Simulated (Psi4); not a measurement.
Field calculation of ZnHF

The run: field calculation of ZnHF, SMILES [F][ZnH]. Method and program: A-CCSD(T)/def2-SVP, RHF, DKH2, in an applied electric field (Psi4 1.11).

The geometry comes from this level: GFN2-xTB.

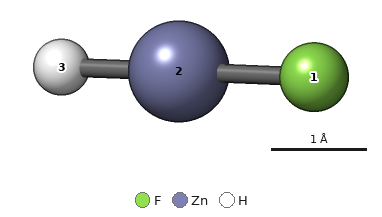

Figure 1. The structure as given in the input (ball-and-stick view, seen at a tilt; atoms are numbered from 1 in the order of the input). Sticks mark near contacts.

## Key numbers

```json
{"quantity": "outcome", "value": "converged"}
{"quantity": "total energy", "value": "−1890.654329 hartree"}
{"quantity": "SCF energy", "value": "−1890.158627 hartree"}
{"quantity": "MP2 energy", "value": "−1890.658213 hartree"}
{"quantity": "CCSD energy", "value": "−1890.643012 hartree"}
{"quantity": "correlation energy", "value": "−0.495703 hartree"}
{"quantity": "basis functions", "value": "50"}
{"quantity": "HOMO of the SCF reference", "value": "−12.37 eV"}
{"quantity": "LUMO of the SCF reference", "value": "2.36 eV"}
{"quantity": "hardware", "value": "1 thread of AMD EPYC (Zen 5), 16 GiB of memory available, shared host"}
{"quantity": "wall time", "value": "4.2 s"}
{"quantity": "peak memory", "value": "0.22 GiB"}
```

## Remarks

Settings chosen away from the usual ones: cachelevel set to 0.

## Input file (input.dat)
```
memory 1600 MB

molecule geom {
  0 1
  F     -1.269770     0.743230    -0.610620
  Zn     0.059230    -0.032330     0.028750
  H      1.210540    -0.710900     0.581870
  symmetry c1
  no_reorient
  no_com
}

set basis def2-SVP
set reference rhf
set freeze_core true
set cc_type cd
set scf_type cd
set perturb_h true
set perturb_with dipole
set perturb_dipole [-0.005, 0.0, 0.0]
set cachelevel 0
set relativistic dkh
set dkh_order 2

e, wfn = energy('a-ccsd(t)', return_wfn=True)
```

Launched with:
```bash
psi4 -n 1 input.dat output.dat
```

## Log
```
Psi4 1.11 release

Relativistic analytic gradients are not implemented yet, re-routing to finite differences.

   => Loading Basis Set <=

    Name: DEF2-SVP
    Role: ORBITAL
    Keyword: BASIS

         ---------------------------------------------------------
                                   SCF
                              RHF Reference
                        1 Threads,   1525 MiB Core
         ---------------------------------------------------------

  ==> Geometry <==

    Molecular point group: c1
    Full point group: C1

    Geometry (in Angstrom), charge = 0, multiplicity = 1:

       Center              X                  Y                   Z               Mass
    ------------   -----------------  -----------------  -----------------  -----------------
         F           -1.269770000000     0.743230000000    -0.610620000000    18.998403162730
         ZN           0.059230000000    -0.032330000000     0.028750000000    63.929142010000
         H            1.210540000000    -0.710900000000     0.581870000000     1.007825032230

  Running in c1 symmetry.

  Rotational constants: A =  57057.00860  B =      0.33132  C =      0.33131 [cm^-1]
  Rotational constants: A = 1710526085.34646  B =   9932.62189  C =   9932.56422 [MHz]
  Nuclear repulsion =   98.331995107575750

  Charge       = 0
  Multiplicity = 1
  Electrons    = 40
  Nalpha       = 20
  Nbeta        = 20

  ==> Algorithm <==

  SCF Algorithm Type is CD.
  DIIS enabled.
  MOM disabled.
  Fractional occupation disabled.
  Guess Type is SAD.
  Energy threshold   = 1.00e-08
  Density threshold  = 1.00e-08
  Integral threshold = 1.00e-12

  ==> Primary Basis <==

  Basis Set: DEF2-SVP
    Blend: DEF2-SVP
    Number of shells: 20
    Number of basis functions: 50
    Number of Cartesian functions: 56
    Spherical Harmonics?: true
    Max angular momentum: 3

   => Loading Basis Set <=

    Name: (DEF2-SVP AUX)
    Role: DECON
    Keyword: BASIS_RELATIVISTIC

  ==> Integral Setup <==

  ==> CDJK: Cholesky-decomposed J/K Matrices <==

    J tasked:                     Yes
    K tasked:                     Yes
    wK tasked:                     No
    Integrals threads:              1
    Memory [MiB]:                1144
    Algorithm:                   Core
    Integral Cache:              SAVE
    Schwarz Cutoff:             1E-12
    Cholesky tolerance:      1.00E-04
    No. Cholesky vectors:         289

  Perturbing V by -0.005000 mu(x).
    Computing 2-order Douglas-Kroll-Hess integrals.
    Adding Douglas-Kroll-Hess corrections to the potential integrals.
  Minimum eigenvalue in the overlap matrix is 4.1066315575E-02.
  Reciprocal condition number of the overlap matrix is 1.3139607199E-02.
    Using symmetric orthogonalization.

  ==> Pre-Iterations <==

  SCF Guess: Superposition of Atomic Densities via on-the-fly atomic UHF (no occupation information).

   -------------------------
    Irrep   Nso     Nmo
   -------------------------
     A         50      50
   -------------------------
    Total      50      50
   -------------------------

  ==> Iterations <==

                        Total Energy        Delta E     RMS |[F,P]|

   @RHF iter SAD: -1885.90587033038332   -1.88591e+03   0.00000e+00
   @RHF iter   1: -1888.81744916797493   -2.91158e+00   4.01313e-02 DIIS/ADIIS
   @RHF iter   2: -1888.40673381218585    4.10715e-01   5.57234e-02 DIIS/ADIIS
   @RHF iter   3: -1890.15161119531081   -1.74488e+00   1.61843e-03 DIIS/ADIIS
   @RHF iter   4: -1890.15793733212240   -6.32614e-03   4.44329e-04 DIIS/ADIIS
   @RHF iter   5: -1890.15855177381059   -6.14442e-04   1.77910e-04 DIIS/ADIIS
   @RHF iter   6: -1890.15861520950625   -6.34357e-05   7.28041e-05 DIIS
   @RHF iter   7: -1890.15862612659339   -1.09171e-05   1.51058e-05 DIIS
   @RHF iter   8: -1890.15862659096706   -4.64374e-07   2.70892e-06 DIIS
   @RHF iter   9: -1890.15862661021902   -1.92520e-08   5.58550e-07 DIIS
   @RHF iter  10: -1890.15862661135770   -1.13869e-09   1.35377e-07 DIIS
   @RHF iter  11: -1890.15862661141932   -6.16183e-11   2.80528e-08 DIIS
   @RHF iter  12: -1890.15862661142023   -9.09495e-13   4.71279e-09 DIIS
  Energy and wave function converged.

  ==> Post-Iterations <==

    Orbital Energies [Eh]
    ---------------------

    Doubly Occupied:

       1A   -356.778469     2A    -45.360957     3A    -39.387982
       4A    -39.387981     5A    -39.383590     6A    -26.219365
       7A     -5.814895     8A     -3.940094     9A     -3.940093
      10A     -3.939472    11A     -1.465602    12A     -0.825839
      13A     -0.825826    14A     -0.825090    15A     -0.821775
      16A     -0.821765    17A     -0.577302    18A     -0.563853
      19A     -0.563842    20A     -0.454673

    Virtual:

      21A      0.086671    22A      0.197334    23A      0.197406
      24A      0.235161    25A      0.510876    26A      0.756851
      27A      1.382871    28A      1.382906    29A      1.511622
      30A      1.609285    31A      1.609304    32A      1.628568
      33A      1.628670    34A      1.816680    35A      2.028428
      36A      2.028460    37A      2.085739    38A      2.538670
      39A      3.531293    40A      3.531295    41A      3.606948
      42A      3.606979    43A      4.019991    44A      7.041212
      45A      7.041223    46A      7.046314    47A      7.046323
      48A      7.060991    49A      7.060998    50A      7.151483

    Final Occupation by Irrep:
              A
    DOCC [    20 ]
    NA   [    20 ]
    NB   [    20 ]

  @RHF Final Energy: -1890.15862661142023

   => Energetics <=

    Nuclear Repulsion Energy =             98.3319951075757501
    One-Electron Energy =               -2833.1843116119307524
    Two-Electron Energy =                 844.6936898929344579
    Total Energy =                      -1890.1586266114204591

Computation Completed

Properties will be evaluated at   0.000000,   0.000000,   0.000000 [a0]

Properties computed using the SCF density matrix

 Multipole Moments:

 ------------------------------------------------------------------------------------
     Multipole            Electronic (a.u.)      Nuclear  (a.u.)        Total (a.u.)
 ------------------------------------------------------------------------------------

 L = 1.  Multiply by 2.5417464519 to convert [e a0] to [Debye]
 Dipole X            :         16.6634872          -15.9502145            0.7132727
 Dipole Y            :         -9.8429248            9.4642587           -0.3786661
 Dipole Z            :          7.9725725           -7.6556774            0.3168952
 Magnitude           :                                                    0.8675071

 ------------------------------------------------------------------------------------

	total time  =          1 seconds =       0.02 minutes

  Module DFOCC Options:
  ----------------------------------------------------------------------------
  ACTIVE                        => (empty)
  BASIS_RELATIVISTIC            => (empty)
  BENCH                         => (empty)
  CC_DIIS_MAX_VECS              => (empty)
  CC_DIIS_MIN_VECS              => (empty)
  CC_LAMBDA                     => (empty)
  CC_MAXITER                    => (empty)
  CC_TYPE                       => CD              !
  CHOLESKY                      => TRUE            !
  CHOLESKY_TOLERANCE            => (empty)
  CI_TYPE                       => (empty)
  COMPUT_S2                     => (empty)
  CUBEPROP_BASIS_FUNCTIONS      => (empty)
  CUBEPROP_FILEPATH             => (empty)
  CUBEPROP_ISOCONTOUR_THRESHOLD => (empty)
  CUBEPROP_ORBITALS             => (empty)
  CUBEPROP_TASKS                => (empty)
  CUBIC_BASIS_TOLERANCE         => (empty)
  CUBIC_BLOCK_MAX_POINTS        => (empty)
  CUBIC_GRID_OVERAGE            => (empty)
  CUBIC_GRID_SPACING            => (empty)
  CUTOFF                        => (empty)
  DDX                           => (empty)
  DEBUG                         => (empty)
  DERTYPE                       => (empty)
  DF_BASIS_CC                   => (empty)
  DIE_IF_NOT_CONVERGED          => (empty)
  DKH_ORDER                     => 2               !
  DOCC                          => (empty)
  DO_DIIS                       => (empty)
  DO_LEVEL_SHIFT                => (empty)
  DO_SCS                        => FALSE           !
  DO_SOS                        => FALSE           !
  E3_SCALE                      => (empty)
  EKT_IP                        => (empty)
  EXTERNAL_POTENTIAL_SYMMETRY   => (empty)
  E_CONVERGENCE                 => 1e-06           !
  FREEZE_CORE                   => TRUE            !
  FREEZE_CORE_POLICY            => (empty)
  FROZEN_DOCC                   => (empty)
  FROZEN_UOCC                   => (empty)
  HESS_TYPE                     => (empty)
  INTEGRAL_CUTOFF               => (empty)
  INTEGRAL_PACKAGE              => (empty)
  LEVEL_SHIFT                   => (empty)
  LINEQ_SOLVER                  => (empty)
  LITERAL_CFOUR                 => (empty)
  LS_THC_BASIS_TOLERANCE        => (empty)
  LS_THC_DF                     => (empty)
  LS_THC_PRUNING_SCHEME         => (empty)
  LS_THC_RADIAL_POINTS          => (empty)
  LS_THC_SPHERICAL_POINTS       => (empty)
  LS_THC_S_EPSILON              => (empty)
  LS_THC_WEIGHTS_TOLERANCE      => (empty)
  MAT_NUM_COLUMN_PRINT          => (empty)
  MAX_MOGRAD_CONVERGENCE        => (empty)
  MAX_RADIAL_MOMENT             => (empty)
  MBIS_D_CONVERGENCE            => (empty)
  MBIS_MAXITER                  => (empty)
  MBIS_PRUNING_SCHEME           => (empty)
  MBIS_RADIAL_POINTS            => (empty)
  MBIS_SPHERICAL_POINTS         => (empty)
  MOLDEN_WITH_VIRTUAL           => (empty)
  MOLDEN_WRITE                  => (empty)
  MO_DIIS_NUM_VECS              => (empty)
  MO_MAXITER                    => (empty)
  MO_STEP_MAX                   => (empty)
  MP2_AMP_TYPE                  => (empty)
  MP2_OS_SCALE                  => (empty)
  MP2_SOS_SCALE                 => (empty)
  MP2_SOS_SCALE2                => (empty)
  MP2_SS_SCALE                  => (empty)
  MP2_TYPE                      => (empty)
  MP_TYPE                       => (empty)
  NAT_ORBS                      => FALSE           !
  NUM_FROZEN_DOCC               => (empty)
  NUM_FROZEN_UOCC               => (empty)
  NUM_GPUS                      => (empty)
  OCC_ORBS_PRINT                => (empty)
  OEPROP                        => (empty)
  OO_SCALE                      => (empty)
  OPT_METHOD                    => (empty)
  ORBITAL_OPTIMIZER_PACKAGE     => (empty)
  ORB_OPT                       => FALSE           !
  ORB_RESP_SOLVER               => (empty)
  ORTH_TYPE                     => (empty)
  PARENT_SYMMETRY               => (empty)
  PCG_BETA_TYPE                 => (empty)
  PCG_CONVERGENCE               => (empty)
  PCG_MAXITER                   => (empty)
  PCM                           => (empty)
  PE                            => (empty)
  PPL_TYPE                      => (empty)
  PRINT                         => (empty)
  PRINT_NOONS                   => (empty)
  PROPERTIES                    => (empty)
  PROPERTIES_ORIGIN             => (empty)
  PUREAM                        => (empty)
  QCHF                          => (empty)
  QC_MODULE                     => (empty)
  RAS1                          => (empty)
  RAS2                          => (empty)
  RAS3                          => (empty)
  RAS4                          => (empty)
  READ_SCF_3INDEX               => (empty)
  REGULARIZATION                => (empty)
  REG_PARAM                     => (empty)
  RELATIVISTIC                  => DKH             !
  REMP_A                        => (empty)
  RESTRICTED_DOCC               => (empty)
  RESTRICTED_UOCC               => (empty)
  RMS_MOGRAD_CONVERGENCE        => (empty)
  R_CONVERGENCE                 => (empty)
  SCF_TYPE                      => CD              !
  SCREENING                     => (empty)
  SCS_TYPE                      => (empty)
  SOCC                          => (empty)
  SOS_TYPE                      => (empty)
  TRIPLES_IABC_TYPE             => (empty)
  WFN                           => (empty)
  WFN_TYPE                      => DF-CCSD(AT)     !
  WRITER_FILE_LABEL             => (empty)
  ZORA_BASIS_TOLERANCE          => (empty)
  ZORA_NR_DEBUG                 => (empty)
  ZORA_PRUNING_SCHEME           => (empty)
  ZORA_RADIAL_POINTS            => (empty)
  ZORA_SPHERICAL_POINTS         => (empty)

	Warning: cc_lambda option is changed to TRUE
	For this residual convergence, default PCG convergence is:     1.00e-07
	For this energy convergence, default residual convergence is:     3.16e-07

 ==============================================================================
 ==============================================================================
 ==============================================================================

                       CD-CCSD

 ==============================================================================
 ==============================================================================
 ==============================================================================

	MO spaces...

	 FC   OCC   VIR   FV
	----------------------
	 10   10    30    0
	Reading Cholesky vectors from disk ...
	Cholesky decomposition threshold: 1.00e-04
	Number of Cholesky vectors:     289

	Total memory requirement for DF+CC int:      5.61 MB
	Memory for high mem Wabef algorithm   :     10.64 MB
	I will use the HIGH_MEM Wabef algorithm!

	Computing DF-MP2 energy ...
	=======================================================================
	Nuclear Repulsion Energy (a.u.)    :    98.33199510757575
	CD-HF Energy (a.u.)                : -1890.15862661142023
	REF Energy (a.u.)                  : -1890.15862661142023
	CD-MP2 Correlation Energy (a.u.)   :    -0.49958599283135
	CD-MP2 Total Energy (a.u.)         : -1890.65821260425150
	=======================================================================

 ==============================================================================
 ================ Performing DF-CCSD iterations... ============================
 ==============================================================================

  Iter       E_corr                  DE                 T2 RMS        T1 RMS
  ----   ----------------      ----------------       ----------    ----------
   1      -0.4691498772          0.0304361157         1.41e-04      3.31e-03
   2      -0.4823508615         -0.0132009843         7.39e-05      8.27e-04
   3      -0.4847862834         -0.0024354219         2.01e-05      5.47e-04
   4      -0.4844486273          0.0003376561         6.37e-06      1.37e-04
   5      -0.4843794332          0.0000691941         2.22e-06      6.72e-05
   6      -0.4843914846         -0.0000120514         6.46e-07      1.41e-05
   7      -0.4843813763          0.0000101084         2.54e-07      3.95e-06
   8      -0.4843858615         -0.0000044852         9.16e-08      1.47e-06
   9      -0.4843852438          0.0000006177         1.97e-08      5.06e-07
  10      -0.4843856714         -0.0000004276         8.48e-09      1.40e-07

 ==============================================================================
 ===================== DF-CCSD ITERATIONS ARE CONVERGED =======================
 ==============================================================================

	T1 diagnostic reference value:     0.02000000000000
	T1 diagnostic                :     0.01501842291719

	=======================================================================
	================ CCSD FINAL RESULTS ===================================
	=======================================================================
	Nuclear Repulsion Energy (a.u.)    :    98.33199510757575
	SCF Energy (a.u.)                  : -1890.15862661142023
	REF Energy (a.u.)                  : -1890.15862661142023
	CD-CCSD Correlation Energy (a.u.)  :    -0.48438567141327
	CD-CCSD Total Energy (a.u.)        : -1890.64301228283352
	=======================================================================

	total time  =          1 seconds =       0.02 minutes

 ==============================================================================
 ==============================================================================
 ==============================================================================

                       DF-CCSD(T)-Lambda

 ==============================================================================
 ==============================================================================
 ==============================================================================

	Solving Lambda amplitude equations...

 ==============================================================================
 ================ Performing DF-CCSDL iterations... ===========================
 ==============================================================================

  Iter       E_corr                  DE                 L2 RMS        L1 RMS
  ----   ----------------      ----------------       ----------    ----------
   1      -0.4838324843          0.0005531871         1.59e-05      1.75e-03
   2      -0.4792444921          0.0045879923         2.45e-05      2.76e-04
   3      -0.4795625824         -0.0003180903         3.98e-06      2.12e-04
   4      -0.4794464722          0.0001161102         2.89e-06      7.12e-05
   5      -0.4793873002          0.0000591720         7.58e-07      2.18e-05
   6      -0.4794129642         -0.0000256640         2.98e-07      4.37e-06
   7      -0.4794163496         -0.0000033854         8.33e-08      1.32e-06
   8      -0.4794143804          0.0000019692         2.77e-08      4.39e-07
   9      -0.4794148339         -0.0000004536         9.38e-09      1.87e-07

 ==============================================================================
 ===================== DF-CCSDL ITERATIONS ARE CONVERGED ======================
 ==============================================================================

	total time  =          1 seconds =       0.02 minutes

 ==============================================================================
 ==============================================================================
 ==============================================================================

                       DF-CCSD(AT)

 ==============================================================================
 ==============================================================================
 ==============================================================================

	Computing asymmetric triples (AT) correction...
	Number of ijk combinations: 220
               10.0         0 s
               20.0         0 s
               30.0         0 s
               40.0         0 s
               50.0         0 s
               60.0         0 s
               70.0         0 s
               80.0         0 s
               90.0         0 s
              100.0         0 s
	(AT) Correction (a.u.)             :    -0.01131694962096
	CD-CCSD(AT) Total Energy (a.u.)    : -1890.65432923245453

	total time  =          0 seconds =       0.00 minutes

    Psi4 run time: 0:00:03.48
```

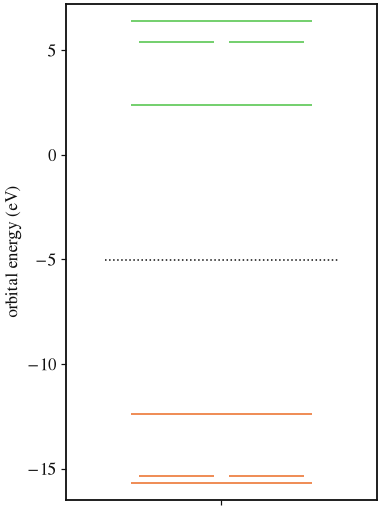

Figure 2. Orbital energies near the frontier (SCF reference); the dotted line parts filled from empty levels, and levels within 0.02 eV of each other stand side by side. Highest filled −12.37 eV, lowest empty 2.36 eV, 14.73 eV apart.
